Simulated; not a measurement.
# Structure: Hf₂CO₂ MXene monolayer

Hf₂CO₂ MXene monolayer; a = 3.260 Å in the plane. This is the relaxed structure, by PBE with D3(BJ) dispersion.

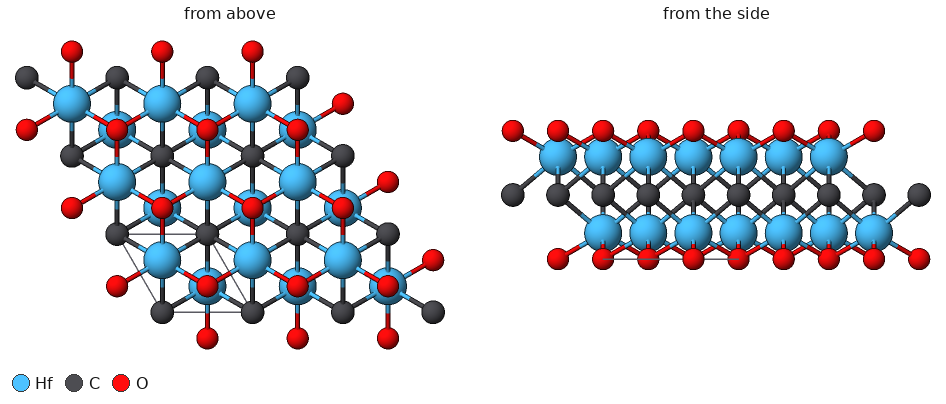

From bottom to top the planes hold O, Hf, C, Hf, O, and the layer measures 4.63 Å from the lowest to the highest nuclei. Around each Hf lie three O and three C, at the corners of a distorted octahedron, 2.10–2.33 Å away. Seen from above, the upper and lower neighbours of Hf show at different places, turned by about 60°, which tells the octahedron from a prism.

The run (cell relaxation, PBE-D3(BJ), Hf2CO2, 5 atoms, k-mesh 12×12×1, cutoff 420 eV) took 85 s on 2 threads of Arm Neoverse V2, shared host.
